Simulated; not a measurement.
**B3C: candidate structures**

Aim: relax 2 candidate structures of B3C by the same steps and rank them by energy.

Program: an electronic-structure code. Level of theory: DFT PBE, scalar-relativistic, plane waves, PAW. These are calculated values, not measurements.

3 further runs of the same task are left out: 1 that didn't finish, 2 set aside as unsound or not needed.

**1. The starting structure**

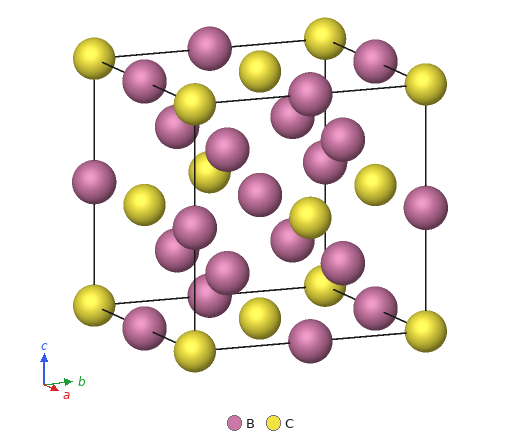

The starting structure, seen slightly off an axis (boron pink, carbon yellow). Atoms on the faces are drawn again on the opposite ones. The cell drawn here is the conventional one.

Structure file:

```cif
data_structure
_symmetry_space_group_name_H-M 'Fm-3m'
_symmetry_Int_Tables_number 225
_cell_length_a 4.9779
_cell_length_b 4.9779
_cell_length_c 4.9779
_cell_angle_alpha 90.000
_cell_angle_beta 90.000
_cell_angle_gamma 90.000
_cell_volume 123.35
loop_
_atom_site_label
_atom_site_type_symbol
_atom_site_symmetry_multiplicity
_atom_site_Wyckoff_symbol
_atom_site_fract_x
_atom_site_fract_y
_atom_site_fract_z
_atom_site_occupancy
B1 B 4 b 0.50000 0.00000 0.00000 1
B2 B 8 c 0.25000 0.75000 0.75000 1
C1 C 4 a 0.00000 0.00000 0.00000 1
```

This is candidate A: BiF3 (D0_3) type (Fm-3m, No. 225).

**2. Quick check of gap, pressure and forces (candidate A)**

input.yaml reads:

```yaml
crystal:
  lattice:
    - [0.0, 2.4889578536, 2.4889578536]
    - [2.4889578536, 0.0, 2.4889578536]
    - [2.4889578536, 2.4889578536, 0.0]
  atoms:
    - { symbol: B, position: [0.5, 0.5, 0.5] }
    - { symbol: B, position: [0.25, 0.25, 0.25] }
    - { symbol: B, position: [0.75, 0.75, 0.75] }
    - { symbol: C, position: [0.0, 0.0, 0.0] }
basis:
  ecutwfc: 420
kpoints:
  mp_grid: { grid: [6, 6, 6] }
hamiltonian:
  xc: pbe
scf:
  occupations: { method: gaussian, width: 0.1 }
  lower_state_search: "off"
output:
  forces: true
  stress: true
  eigenvalues: true
```

The run is started by

```bash
> dft run input.yaml --threads 1 --pin off --max-ram 2560MiB --backend cpu --events-out ev --progress --plain --runs-dir out
```

What it wrote (excerpt; [...] marks lines left out):

```text
[...]
SCF converged after 6 iterations
Free energy (F): -708.687201 eV
[...]
E sigma→0 (E₀):  -708.685322 eV
Entropy (-TS):   -0.003756 eV (-0.939 meV/atom)
Fermi energy:    9.735106 eV
[...]
--- Forces (eV/Å), atoms counted from 1 ---
  atom   1  B      0.00000000    -0.00000000    -0.00000000
  atom   2  B     -0.00000000    -0.00000000    -0.00000000
  atom   3  B      0.00000000    -0.00000000     0.00000000
  atom   4  C     -0.00000000     0.00000000     0.00000000
[...]
--- Stress (GPa, compression-positive) ---
      -24.928211       0.000000       0.000000
       -0.000000     -24.928211       0.000000
        0.000000       0.000000     -24.928211
  P = ⅓ Tr σ = -24.9282 GPa (-249.282 kbar)
--- Band table (eV; the first three rows and the last of 16) ---
  k-point 0: bands = ["-6.6128", "6.7357", "7.4013", "7.4013", "7.4013", "8.6774", "8.6774", "8.6774", "10.4013", "10.4013", "10.4013"]
[...]
```

Run time: 1.1 s. Hardware: 1 thread of Arm Neoverse V2, shared host; peak memory 0.24 GiB.

From the probe: pressure -24.9 GPa, largest force 0.00 eV/Å, gap on this mesh none (metal). With stress or forces this large, a rough relaxation on a coarse mesh goes ahead of the careful one.

**3. A loose first relaxation (candidate A)**

input.yaml, as its differences from that of step 2:

```diff
@@ -23 +23,6 @@
   eigenvalues: true
+relax:
+  adjacent_minimum: "off"
+  f_tol: 0.04
+  max_steps: 70
+  cell: { stress_tol: 0.4 }
```

The run is started by

```bash
> dft run input.yaml --threads 1 --pin off --max-ram 2560MiB --backend cpu --events-out ev --progress --plain --runs-dir out
```

What it wrote:

```text
Warning: RAYON_NUM_THREADS=1 ignored (pool sized by the plan → 1); use --threads N
Engine: dft, aarch64-unknown-linux-gnu
Pseudopotentials: kind: paw
Pseudopotential: B, paw, valence charge 3, recommended cutoff 420 eV (normal), B.paw
Pseudopotential: C, paw, valence charge 4, recommended cutoff 420 eV (normal), C.paw
Functional definition: PBE
  parameter kappa = 0.804
  parameter beta = 0.06672455060314922
  exchange = pbe_x(kappa = kappa, mu = beta*pi^2/3)
  correlation = pbe_c(beta = beta)
Crystal: 4 atoms, lattice volume = 30.838 Å³
Basis set: ecut = 420 eV, 609 PW (Γ), exchange–correlation on 48×48×48 points (8 copies of the dense FFT grid, shifted against one another)
Bands: 11, of which v1, the nominal top of the filled ones, is band 7 counted from 1 (6 counted from 0)
Symmetry: 48 space group operations
Space group: Fm-3m (ITA 225), of the structure as read, at distance tolerance 3.1e-5 Å
k-points: 16 of 216
Non-local potential: B, projectors of the file, l = 0: 2, l = 1: 2, l = 2: 1
Non-local potential: C, projectors of the file, l = 0: 2, l = 1: 2, l = 2: 1
PAW form: soft (Blöchl's): semilocal exchange-correlation on the pseudo side does not see the compensation charge
PAW one-centre angular grid: B, 110 points (default); XC on 64 Gauss nodes
PAW one-centre angular grid: C, 110 points (default); XC on 64 Gauss nodes
Initial density: superposition of atomic densities (neutral atoms: chi_scale 0, normalization atom), corrected by the library's trained network
Initial wavefunctions: pseudopotential atomic-orbital guess
Functional: x = pbe(κ = 0.804, μ = 0.2195149727645171), c = pbe(β = 0.06672455060314922)
SCF iter   1: F=—  HF=-708.687275 eV  |F-HF|=—  |Δ(HF+E_count)|=         —  Δρ=3.26e-3  dr2=3.23e-3  ethr=1.77e-3  ⟨swp⟩=4.9  Hψ=967  notcnv=0
preconditioner: auto → none  [insulator: Δε(μ)=0.201 eV  Ē_g=9.426 eV  σ=0.100 eV  W_gap=0.83  n_scr=8 (ndim 8)  ℏωp=24.1 eV  f_vac=0.000  D(μ)=0.68/eV (n_scr^D=0)  ε∞_Penn≈7.5]
SCF iter   2: F=—  HF=-708.687104 eV  |F-HF|=—  |Δ(HF+E_count)|=   1.71e-4  Δρ=1.35e-3  dr2=4.11e-4  ethr=2.48e-5  ⟨swp⟩=1.4  Hψ=330  notcnv=0
SCF iter   3: F=—  HF=-708.687184 eV  |F-HF|=—  |Δ(HF+E_count)|=   8.03e-5  Δρ=1.92e-4  dr2=3.16e-6  ethr=3.16e-6  ⟨swp⟩=2.5  Hψ=261  notcnv=0
SCF iter   4: F=—  HF=-708.687201 eV  |F-HF|=—  |Δ(HF+E_count)|=   1.66e-5  Δρ=1.32e-5  dr2=4.44e-8  ethr=2.43e-8  ⟨swp⟩=2.2  Hψ=271  notcnv=0
iter 5 did not close the SCF: its close was put off for the readings that it lacked (scf_convergence_deferred on its scf_iter line)
SCF iter   5: F=-708.687201 eV  HF=-708.687201 eV  |F-HF|=1.60e-10  |Δ(HF+E_count)|=   1.38e-9  Δρ=2.64e-6  dr2=1.19e-9  ethr=3.42e-10  ⟨swp⟩=2.8  Hψ=278  notcnv=0
SCF iter   6: F=-708.687201 eV  HF=-708.687201 eV  |F-HF|=2.42e-11  |Δ(HF+E_count)|=  2.04e-10  Δρ=7.02e-7  dr2=5.11e-11  ethr=9.18e-12  ⟨swp⟩=2.1  Hψ=566  notcnv=0
SCF 1 converged in 6 iterations: F = -708.687201 eV  dr2 = 5.11e-11
relax step   1: F+E_penalty+E_count = -708.68720057 eV  Δ(F+E_penalty+E_count) = +0.000e0 eV  max|allowed force component| = 1.850e-17 eV/Å  Δτ_max = 0.0000 Å  P = -24.928 GPa  Ω = 30.838 Å³  (6 SCF iters, dr2 threshold 1.00e-7 eV, accepted)
Crystal: 4 atoms, lattice volume = 27.689 Å³
Basis set: ecut = 420 eV, 537 PW (Γ), exchange–correlation on 48×48×48 points (8 copies of the dense FFT grid, shifted against one another)
Initial density: handed on by an earlier stage of this run
Initial wavefunctions: those handed on with the density
iter 1 solved again at ethr=4.11e-5 eV; its pass at ethr=3.10e-3 eV (dr2=5.35e-3 eV) is discarded
SCF iter   1: F=—  HF=-709.074615 eV  |F-HF|=—  |Δ(HF+E_count)|=         —  Δρ=4.24e-3  dr2=5.11e-3  ethr=4.11e-5  ⟨swp⟩=1.0  Hψ=1298  notcnv=0
preconditioner: auto → none  [insulator: Δε(μ)=0.200 eV  Ē_g=10.223 eV  σ=0.100 eV  W_gap=0.59  n_scr=8 (ndim 8)  ℏωp=25.4 eV  f_vac=0.000  D(μ)=0.37/eV (n_scr^D=0)  ε∞_Penn≈7.2]
SCF iter   2: F=—  HF=-709.072819 eV  |F-HF|=—  |Δ(HF+E_count)|=   1.80e-3  Δρ=1.68e-3  dr2=6.49e-4  ethr=3.93e-5  ⟨swp⟩=2.0  Hψ=251  notcnv=0
SCF iter   3: F=—  HF=-709.072509 eV  |F-HF|=—  |Δ(HF+E_count)|=   3.10e-4  Δρ=1.45e-4  dr2=2.34e-6  ethr=4.99e-6  ⟨swp⟩=2.6  Hψ=276  notcnv=0
SCF iter   4: F=—  HF=-709.072513 eV  |F-HF|=—  |Δ(HF+E_count)|=   4.17e-6  Δρ=2.21e-5  dr2=7.71e-8  ethr=1.80e-8  ⟨swp⟩=2.8  Hψ=285  notcnv=0
iter 5 did not close the SCF: its close was put off for the readings that it lacked (scf_convergence_deferred on its scf_iter line)
SCF iter   5: F=-709.072513 eV  HF=-709.072513 eV  |F-HF|=5.72e-11  |Δ(HF+E_count)|=   1.43e-8  Δρ=2.54e-6  dr2=7.31e-10  ethr=5.93e-10  ⟨swp⟩=2.3  Hψ=274  notcnv=0
SCF iter   6: F=-709.072513 eV  HF=-709.072513 eV  |F-HF|=9.09e-13  |Δ(HF+E_count)|=  1.32e-10  Δρ=1.36e-7  dr2=1.86e-12  ethr=5.62e-12  ⟨swp⟩=1.0  Hψ=516  notcnv=0
SCF 2 converged in 6 iterations: F = -709.072513 eV  dr2 = 1.86e-12
relax step   2: F+E_penalty+E_count = -709.07251320 eV  Δ(F+E_penalty+E_count) = -3.853e-1 eV  max|allowed force component| = 1.365e-16 eV/Å  Δτ_max = 0.0000 Å  P = -12.494 GPa  Ω = 27.689 Å³  energy of the carried Pulay correction = +5.079e-3 eV  (6 SCF iters, dr2 threshold 4.00e-7 eV, accepted)
Crystal: 4 atoms, lattice volume = 25.118 Å³
Basis set: ecut = 420 eV, 531 PW (Γ), exchange–correlation on 48×48×48 points (8 copies of the dense FFT grid, shifted against one another)
iter 1 solved again at ethr=2.39e-5 eV; its pass at ethr=3.10e-3 eV (dr2=3.11e-3 eV) is discarded
SCF iter   1: F=—  HF=-709.131504 eV  |F-HF|=—  |Δ(HF+E_count)|=         —  Δρ=4.21e-3  dr2=3.11e-3  ethr=2.39e-5  ⟨swp⟩=1.0  Hψ=1303  notcnv=0
preconditioner: auto → none  [insulator: Δε(μ)=0.365 eV  Ē_g=11.023 eV  σ=0.100 eV  W_gap=0.95  n_scr=8 (ndim 8)  ℏωp=26.7 eV  f_vac=0.000  D(μ)=0.58/eV (n_scr^D=0)  ε∞_Penn≈6.9]
SCF iter   2: F=—  HF=-709.130472 eV  |F-HF|=—  |Δ(HF+E_count)|=   1.03e-3  Δρ=1.89e-3  dr2=5.24e-4  ethr=2.39e-5  ⟨swp⟩=1.3  Hψ=192  notcnv=0
SCF iter   3: F=—  HF=-709.130267 eV  |F-HF|=—  |Δ(HF+E_count)|=   2.06e-4  Δρ=1.13e-4  dr2=1.43e-6  ethr=4.03e-6  ⟨swp⟩=2.2  Hψ=276  notcnv=0
SCF iter   4: F=—  HF=-709.130269 eV  |F-HF|=—  |Δ(HF+E_count)|=   2.10e-6  Δρ=2.28e-5  dr2=4.47e-8  ethr=1.10e-8  ⟨swp⟩=2.4  Hψ=276  notcnv=0
iter 5 did not close the SCF: its close was put off for the readings that it lacked (scf_convergence_deferred on its scf_iter line)
SCF iter   5: F=-709.130269 eV  HF=-709.130269 eV  |F-HF|=9.21e-12  |Δ(HF+E_count)|=   8.04e-9  Δρ=1.14e-6  dr2=1.39e-10  ethr=3.44e-10  ⟨swp⟩=2.1  Hψ=266  notcnv=0
SCF iter   6: F=-709.130269 eV  HF=-709.130269 eV  |F-HF|=4.55e-13  |Δ(HF+E_count)|=  6.31e-11  Δρ=1.62e-7  dr2=2.60e-12  ethr=1.07e-12  ⟨swp⟩=1.0  Hψ=522  notcnv=0
the search or the solves at the SCF's close seem to have found levels that the self-consistency loop had missed (the run counts 1). By its estimate they hold under 1e-12 electrons; where the run keeps them, the occupations were computed again with them
SCF 3 converged in 6 iterations: F = -709.130269 eV  dr2 = 2.60e-12
relax step   3: F+E_penalty+E_count = -709.13026891 eV  Δ(F+E_penalty+E_count) = -5.776e-2 eV  max|allowed force component| = 1.052e-16 eV/Å  Δτ_max = 0.0000 Å  P = +7.471 GPa  Ω = 25.118 Å³  energy of the carried Pulay correction = +9.650e-3 eV  (6 SCF iters, dr2 threshold 4.00e-7 eV, accepted)
Crystal: 4 atoms, lattice volume = 26.022 Å³
iter 1 solved again at ethr=4.63e-6 eV; its pass at ethr=3.10e-3 eV (dr2=6.02e-4 eV) is discarded
SCF iter   1: F=—  HF=-709.147371 eV  |F-HF|=—  |Δ(HF+E_count)|=         —  Δρ=1.66e-3  dr2=5.79e-4  ethr=4.63e-6  ⟨swp⟩=1.9  Hψ=1216  notcnv=0
preconditioner: auto → none  [insulator: Δε(μ)=0.385 eV  Ē_g=10.733 eV  σ=0.100 eV  W_gap=0.94  n_scr=8 (ndim 8)  ℏωp=26.2 eV  f_vac=0.000  D(μ)=0.54/eV (n_scr^D=0)  ε∞_Penn≈7.0]
SCF iter   2: F=—  HF=-709.147205 eV  |F-HF|=—  |Δ(HF+E_count)|=   1.66e-4  Δρ=7.39e-4  dr2=9.12e-5  ethr=4.46e-6  ⟨swp⟩=1.6  Hψ=206  notcnv=0
SCF iter   3: F=—  HF=-709.147180 eV  |F-HF|=—  |Δ(HF+E_count)|=   2.51e-5  Δρ=5.14e-5  dr2=2.69e-7  ethr=7.02e-7  ⟨swp⟩=2.3  Hψ=258  notcnv=0
iter 4 did not close the SCF: its close was put off for the readings that it lacked (scf_convergence_deferred on its scf_iter line)
SCF iter   4: F=-709.147180 eV  HF=-709.147180 eV  |F-HF|=5.93e-10  |Δ(HF+E_count)|=   3.09e-8  Δρ=9.15e-6  dr2=7.91e-9  ethr=2.07e-9  ⟨swp⟩=2.1  Hψ=267  notcnv=0
iter 5 did not close the SCF: its close was put off for the readings that it lacked (scf_convergence_deferred on its scf_iter line)
SCF iter   5: F=-709.147180 eV  HF=-709.147180 eV  |F-HF|=2.25e-11  |Δ(HF+E_count)|=   1.39e-9  Δρ=8.79e-7  dr2=6.12e-11  ethr=6.09e-11  ⟨swp⟩=2.7  Hψ=269  notcnv=0
SCF iter   6: F=-709.147180 eV  HF=-709.147180 eV  |F-HF|=0.00e0  |Δ(HF+E_count)|=  2.92e-11  Δρ=7.37e-8  dr2=6.89e-13  ethr=1.00e-12  ⟨swp⟩=1.0  Hψ=421  notcnv=0
SCF 4 converged in 6 iterations: F = -709.147180 eV  dr2 = 6.89e-13
relax step   4: F+E_penalty+E_count = -709.14717954 eV  Δ(F+E_penalty+E_count) = -1.691e-2 eV  max|allowed force component| = 1.422e-16 eV/Å  Δτ_max = 0.0000 Å  P = -0.673 GPa  Ω = 26.022 Å³  energy of the carried Pulay correction = +7.995e-3 eV  (6 SCF iters, dr2 threshold 4.00e-7 eV, accepted)
Crystal: 4 atoms, lattice volume = 25.942 Å³
iter 1 solved again at ethr=2.87e-8 eV; its pass at ethr=3.10e-3 eV (dr2=3.73e-6 eV) is discarded
SCF iter   1: F=—  HF=-709.147492 eV  |F-HF|=—  |Δ(HF+E_count)|=         —  Δρ=1.38e-4  dr2=3.57e-6  ethr=2.87e-8  ⟨swp⟩=2.4  Hψ=1191  notcnv=0
preconditioner: auto → none  [insulator: Δε(μ)=0.384 eV  Ē_g=10.757 eV  σ=0.100 eV  W_gap=0.94  n_scr=8 (ndim 8)  ℏωp=26.3 eV  f_vac=0.000  D(μ)=0.54/eV (n_scr^D=0)  ε∞_Penn≈7.0]
SCF iter   2: F=—  HF=-709.147494 eV  |F-HF|=—  |Δ(HF+E_count)|=   2.12e-6  Δρ=6.18e-5  dr2=5.84e-7  ethr=2.75e-8  ⟨swp⟩=1.5  Hψ=200  notcnv=0
iter 3 did not close the SCF: its close was put off for the readings that it lacked (scf_convergence_deferred on its scf_iter line)
SCF iter   3: F=-709.147494 eV  HF=-709.147494 eV  |F-HF|=2.74e-10  |Δ(HF+E_count)|=   2.09e-7  Δρ=3.98e-6  dr2=1.70e-9  ethr=4.49e-9  ⟨swp⟩=2.4  Hψ=273  notcnv=0
iter 4 did not close the SCF: its close was put off for the readings that it lacked (scf_convergence_deferred on its scf_iter line)
SCF iter   4: F=-709.147494 eV  HF=-709.147494 eV  |F-HF|=4.77e-12  |Δ(HF+E_count)|=  3.00e-11  Δρ=7.41e-7  dr2=5.04e-11  ethr=1.31e-11  ⟨swp⟩=2.5  Hψ=282  notcnv=0
iter 5 did not close the SCF: its close was put off for the readings that it lacked (scf_convergence_deferred on its scf_iter line)
SCF iter   5: F=-709.147494 eV  HF=-709.147494 eV  |F-HF|=2.27e-13  |Δ(HF+E_count)|=  1.13e-11  Δρ=5.32e-8  dr2=2.29e-13  ethr=1.00e-12  ⟨swp⟩=1.0  Hψ=176  notcnv=0
SCF iter   6: F=-709.147494 eV  HF=-709.147494 eV  |F-HF|=1.14e-13  |Δ(HF+E_count)|=  1.14e-13  Δρ=5.90e-9  dr2=6.19e-15  ethr=1.00e-12  ⟨swp⟩=1.0  Hψ=416  notcnv=0
SCF 5 converged in 6 iterations: F = -709.147494 eV  dr2 = 6.19e-15
relax step   5: F+E_penalty+E_count = -709.14749424 eV  Δ(F+E_penalty+E_count) = -3.147e-4 eV  max|allowed force component| = 1.214e-16 eV/Å  Δτ_max = 0.0000 Å  P = -0.002 GPa  Ω = 25.942 Å³  energy of the carried Pulay correction = +8.140e-3 eV  (6 SCF iters, dr2 threshold 4.00e-7 eV, accepted)
Initial wavefunctions: pseudopotential atomic-orbital guess (no wavefunctions were taken with the density)
iter 1 solved again at ethr=2.31e-8 eV; its pass at ethr=3.10e-3 eV (dr2=3.01e-6 eV) is discarded
SCF iter   1: F=—  HF=-709.142905 eV  |F-HF|=—  |Δ(HF+E_count)|=         —  Δρ=3.42e-4  dr2=3.55e-6  ethr=2.31e-8  ⟨swp⟩=3.0  Hψ=1489  notcnv=0
preconditioner: auto → none  [insulator: Δε(μ)=0.384 eV  Ē_g=10.758 eV  σ=0.100 eV  W_gap=0.94  n_scr=8 (ndim 8)  ℏωp=26.3 eV  f_vac=0.000  D(μ)=0.54/eV (n_scr^D=0)  ε∞_Penn≈7.0]
SCF iter   2: F=—  HF=-709.142917 eV  |F-HF|=—  |Δ(HF+E_count)|=   1.16e-5  Δρ=1.72e-4  dr2=8.23e-7  ethr=2.31e-8  ⟨swp⟩=2.0  Hψ=280  notcnv=0
SCF iter   3: F=—  HF=-709.142922 eV  |F-HF|=—  |Δ(HF+E_count)|=   5.59e-6  Δρ=8.22e-6  dr2=3.69e-9  ethr=6.33e-9  ⟨swp⟩=2.1  Hψ=278  notcnv=0
iter 4 did not close the SCF: its close was put off for the readings that it lacked (scf_convergence_deferred on its scf_iter line)
SCF iter   4: F=-709.142922 eV  HF=-709.142922 eV  |F-HF|=1.89e-11  |Δ(HF+E_count)|=   6.93e-9  Δρ=4.42e-7  dr2=3.58e-11  ethr=2.83e-11  ⟨swp⟩=2.2  Hψ=286  notcnv=0
iter 5 did not close the SCF: its close was put off for the readings that it lacked (scf_convergence_deferred on its scf_iter line)
SCF iter   5: F=-709.142922 eV  HF=-709.142922 eV  |F-HF|=1.14e-13  |Δ(HF+E_count)|=  7.05e-12  Δρ=6.98e-8  dr2=7.20e-13  ethr=1.00e-12  ⟨swp⟩=1.9  Hψ=233  notcnv=0
SCF iter   6: F=-709.142922 eV  HF=-709.142922 eV  |F-HF|=1.14e-13  |Δ(HF+E_count)|=  1.14e-13  Δρ=1.46e-8  dr2=9.49e-15  ethr=1.00e-12  ⟨swp⟩=1.1  Hψ=417  notcnv=0
SCF 6 converged in 6 iterations: F = -709.142922 eV  dr2 = 9.49e-15
relax step   6: F+E_penalty+E_count = -709.14292219 eV  Δ(F+E_penalty+E_count) = +4.572e-3 eV  max|allowed force component| = 1.203e-16 eV/Å  Δτ_max = 0.0000 Å  P = -0.191 GPa  Ω = 25.942 Å³  stress off target by 1.91e-1 GPa  SCF on the basis re-selected at this cell (its energy is not comparable with the rows above)  (6 SCF iters)
basis re-selected at this cell: Δ(F+E_penalty+E_count) = +4.572e-3 eV, ΔP = -0.189 GPa vs the last step (what re-selecting the basis moved, of the pressure what is left beyond the Pulay correction that the steps carried, after the strain that the cell walked since its last selection, with what the two solves' SCF thresholds leave and, on support functions, any second-order correction that the steps lacked; it is no measure of the basis error at this ecutwfc). This SCF's stress stands 1.91e-1 GPa from its target on what of the cell is left free (relax.cell.stress_tol is 4.00e-1 GPa) and its largest allowed force component is 1.20e-16 eV/Å (relax.f_tol is 4.00e-2 eV/Å): within both
SCF converged after 6 iterations
Free energy (F): -709.142922 eV
Harris-Foulkes:  -709.142922 eV  (|F-HF|=1.14e-13)
Internal energy: -709.140223 eV  (E = F + TS)
E sigma→0 (E₀):  -709.141572 eV
Entropy (-TS):   -0.002700 eV (-0.675 meV/atom)
Fermi energy:    12.467776 eV
--- Per-component energies (eV) ---
  E_band       = 67.883849
  E_kinetic    = 218.049474
  E_local      = -52.290867  (includes V_loc(G=0)·N_el)
  E_nonlocal   = 65.224031
  E_hartree    = 9.981537
  E_xc         = -142.258539
  E_vxc        = -171.350216  (∫ρ·V_xc dr)
  E_paw        = -332.447304  (= ΣΔE_a)
  E_vpaw       = -11.711644  (= ΣTr[D̂ρ^β])
  E_aug_tail   = -0.000004  (compensation charges beyond the density's cutoff)
  E_ewald      = -475.398551
  E_smearing   = -0.002700  (= −TS)
  E_closure    = -0.000000  (closes the sum)
  Σ components = -709.142922   (vs F -709.142922, Δ=0.00e0)
--- Forces (eV/Å), atoms counted from 1 ---
  atom   1  B      0.00000000    -0.00000000     0.00000000
  atom   2  B     -0.00000000    -0.00000000    -0.00000000
  atom   3  B      0.00000000     0.00000000     0.00000000
  atom   4  C      0.00000000    -0.00000000     0.00000000
  max |Σ_I F_I| component: 3.70e-17 eV/Å
--- Stress (GPa, compression-positive) ---
       -0.191175      -0.000000      -0.000000
       -0.000000      -0.191175      -0.000000
       -0.000000      -0.000000      -0.191175
  P = ⅓ Tr σ = -0.1912 GPa (-1.912 kbar)
--- Band table (eV; the first three rows and the last of 16) ---
  k-point 0: bands = ["-6.0356", "9.2637", "9.2637", "9.2637", "10.2536", "10.6986", "10.6986", "10.6986", "12.8285", "12.8285", "12.8285"]
  k-point 1: bands = ["-5.5823", "5.3428", "8.3176", "8.3176", "10.1516", "11.3738", "11.3738", "12.6030", "12.9855", "12.9855", "13.9461"]
  k-point 2: bands = ["-4.2445", "1.4224", "7.7352", "7.7352", "9.7902", "9.8381", "9.8381", "12.6384", "15.9894", "16.0345", "16.0345"]
  k-point 15: bands = ["-0.9522", "0.7631", "2.0376", "2.3576", "9.1242", "10.9543", "13.7816", "15.5010", "17.1297", "17.9653", "19.4499"]
--- Relaxed structure (5 steps of the walk, 5 accepted, 1 SCFs on fresh bases) ---
  F+E_penalty+E_count = -709.14292219 eV   max|allowed force component| = 1.203e-16 eV/Å   (the final SCF, on the basis selected at the relaxed cell)
  cell:  # Å, volume = 25.9415 Å³
    - [-3.1782383068780686e-33, 2.3495700510049176, 2.3495700510049176]
    - [2.3495700510049176, 4.426604467172488e-34, 2.3495700510049176]
    - [2.3495700510049176, 2.3495700510049176, 9.649360787296024e-34]
  atoms:
    - { symbol: B, position: [0.5, 0.5, 0.5] }
    - { symbol: B, position: [0.25, 0.25, 0.25] }
    - { symbol: B, position: [0.7500000000000001, 0.7500000000000001, 0.7500000000000001] }
    - { symbol: C, position: [1.0867815847712202e-33, -1.222295535683684e-33, -6.789299317647862e-34] }
```

Wall time 2.9 s (1 thread of Arm Neoverse V2, shared host); peak memory 0.26 GiB.

Relaxation path:

```
step  energy from step 1 (eV/cell)  largest force component (eV/Å)  pressure (GPa)  volume (Å³)
   1                        0.0000                          0.0000          -24.93        30.84
   2                       -0.3853                          0.0000          -12.49        27.69
   3                       -0.4431                          0.0000            7.47        25.12
   4                       -0.4600                          0.0000           -0.67        26.02
   5                       -0.4603                          0.0000            0.00        25.94
   6                       -0.4557                          0.0000           -0.19        25.94
```

Step 1 is the start. Step 6 repeats the geometry before it on a plane-wave basis chosen anew for that cell, so its energy need not be comparable with the rows above.

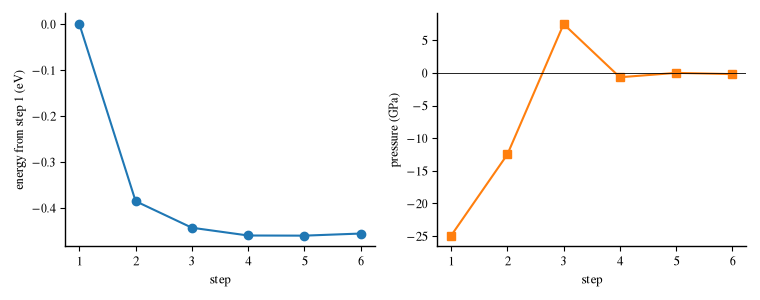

Energy and pressure along the relaxation.

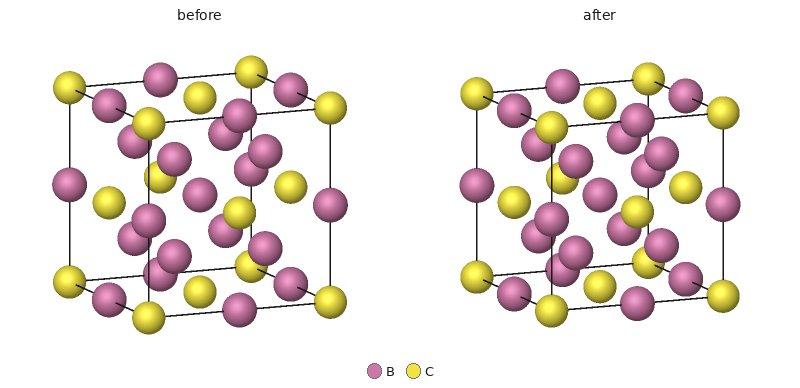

Before and after, at one scale.

Lengths and angles in the start's conventional setting:

|  | before | after | change |
| --- | --- | --- | --- |
| a (Å) | 4.978 | 4.699 | -5.6 % |
| b (Å) | 4.978 | 4.699 | -5.6 % |
| c (Å) | 4.978 | 4.699 | -5.6 % |
| volume (Å³/atom) | 7.71 | 6.49 | -15.9 % |
| shortest distance (Å) | 2.156 | 2.035 | -5.6 % |
| space group (0.01 Å) | Fm-3m | Fm-3m | same |

Forces and stress were held to the start's 48 operations: a distortion of lower symmetry was not tested.

(Part 1 of 4 ends here.)
